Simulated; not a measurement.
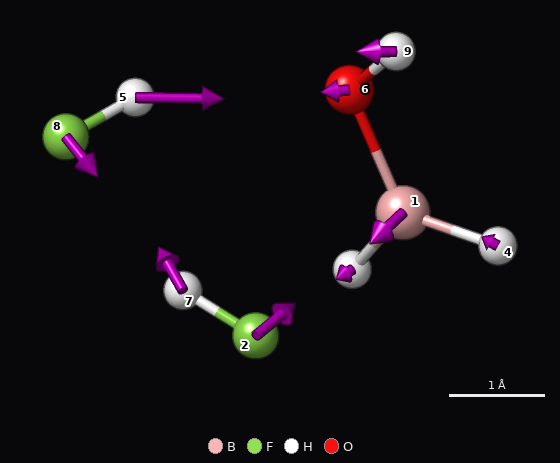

A relaxation of BH₅OF₂. The starting structure is drawn; purple arrows show the displacements, at their true length. The two geometries are superimposed by the best rigid fit.

Style: ball-and-stick. Shown at a tilt.

The run was meant to prepare an end point of a later path (reaction) calculation, from a guessed geometry; whether the relaxed structure still is that end point isn't judged here.

Theory: RKS revPBE/6-31G*. Set-up: no spin polarisation; force threshold 0.03 eV/Å; at most 50 steps.

Atoms of which element are displaced furthest, and by how much?

Hydrogen: up to 0.95 Å, against 0.70 Å for fluorine.

Describe the change and its energy.

After 23 accepted moves (27 points after the start) the energy has fallen by 20.7 kcal/mol. Largest force component: 1.7 eV/Å at the start, 0.0078 eV/Å at the end. The line search rejected the trial steps at points 10, 18, 21, 25 of the run, counted from 0. The atom that moves furthest after the best rigid fit is an H atom (0.95 Å). Largest moves by element: H 0.95 Å, F 0.70 Å, B 0.58 Å, O 0.31 Å. Near-neighbour distances that change, for instance: B–F 2.707 → 1.452 Å, H–O 2.262 → 1.012 Å, F–H 2.172 → 0.981 Å, F–H 0.925 → 1.661 Å. New bonds form: B–F (2.71 → 1.45 Å), F–H (2.17 → 0.98 Å), H–O (2.26 → 1.01 Å). Bonds break: F–H (0.92 → 1.58 Å), F–H (0.93 → 1.66 Å). Bond angles that change, for instance: H–B–O 119.2° → 103.2°, H–B–O 115.1° → 102.5°, H–B–H 125.4° → 120.3°. Cost: 39 s on 1 thread of Intel(R) Xeon(R) Platinum 8488C (Sapphire Rapids), on a shared host, peak memory 0.15 GiB.
